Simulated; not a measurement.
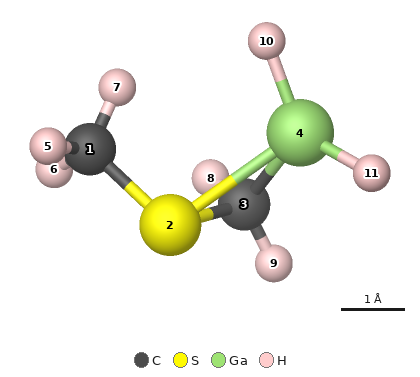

The structure (ball-and-stick view, seen at a tilt; atoms are numbered from 1 in the order of the input). Sticks mark near contacts.

**Run report: C2H7GaS, single-point calculation**

System: C2H7GaS.
Method: RKS wB97M-V/6-31G.

The geometry comes from this level: PBE0-D4/def2-TZVP.

## The input
```yaml
crystal:
  periodic: [false, false, false]
  atoms:
    - {symbol: C, position_ang: [0.003852, 1.693980, -0.081037]}
    - {symbol: S, position_ang: [0.144904, 0.388748, 1.147745]}
    - {symbol: C, position_ang: [-0.897710, -0.909476, 0.377213]}
    - {symbol: Ga, position_ang: [0.837379, -1.572516, -0.306293]}
    - {symbol: H, position_ang: [0.749077, 2.451807, 0.160436]}
    - {symbol: H, position_ang: [-0.992255, 2.136116, -0.036662]}
    - {symbol: H, position_ang: [0.199488, 1.304551, -1.080194]}
    - {symbol: H, position_ang: [-1.638698, -0.449907, -0.272611]}
    - {symbol: H, position_ang: [-1.381148, -1.470303, 1.173990]}
    - {symbol: H, position_ang: [1.382216, -0.928895, -1.626061]}
    - {symbol: H, position_ang: [1.592905, -2.644094, 0.543463]}
basis:
  gaussian: {orbitals: 6-31G}
hamiltonian: {xc: {name: wB97M-V}}
multiplicity: 3
output: {forces: true}
```

Command:
```bash
dft run in.yaml --threads 4 --pin off --events-out ev --progress --plain --max-ram 10444MiB
```

## Output
```
Error: YAML parse error: error: line 18 column 1: unknown field `multiplicity`, expected one of crystal, accuracy, basis, kpoints, hamiltonian, magnetization, projection, total_charge, correlation, batch, efield, external_charges, scf, relax, neb, saddle, md, ramp, phonons, dielectric, real_time, elastic, magnetic_configurations, gw, evaluate, workflow, output, checkpoint, execution
  --> <input>:18:1
   |
16 |   gaussian: {orbitals: 6-31G}
17 | hamiltonian: {xc: {name: wB97M-V}}
18 | multiplicity: 3
   | ^ unknown field `multiplicity`, expected one of crystal, accuracy, basis, kpoints, hamiltonian, magnetization, projection, total_charge, correlation, batch, efield, external_charges, scf, relax, neb, saddle, md, ramp, phonons, dielectric, real_time, elastic, magnetic_configurations, gw, evaluate, workflow, output, checkpoint, execution
19 | output: {forces: true}
   |
```

## What the run reported

- outcome: refused by the program
- hardware: 4 threads of Intel Xeon, 15 GiB of memory available, shared host

## What went wrong

This input holds a deliberate fault: key. The program refused the input: “YAML parse error: error: line 18 column 1: unknown field `multiplicity`, expected one of crystal, accuracy, basis, kpoints, hamiltonian, magnetization, projection, total_charge, correlation, batch, efield, external_charges, scf, relax, neb, saddle, md, ramp, phonons, dielectric, real_time, elastic, …”

Run time: the run behind this (11 atoms in its input) lasted 0.05 s of wall time on 4 threads of Intel Xeon Platinum 8488C. The machine was shared, so the time is rough. The program was a development build.
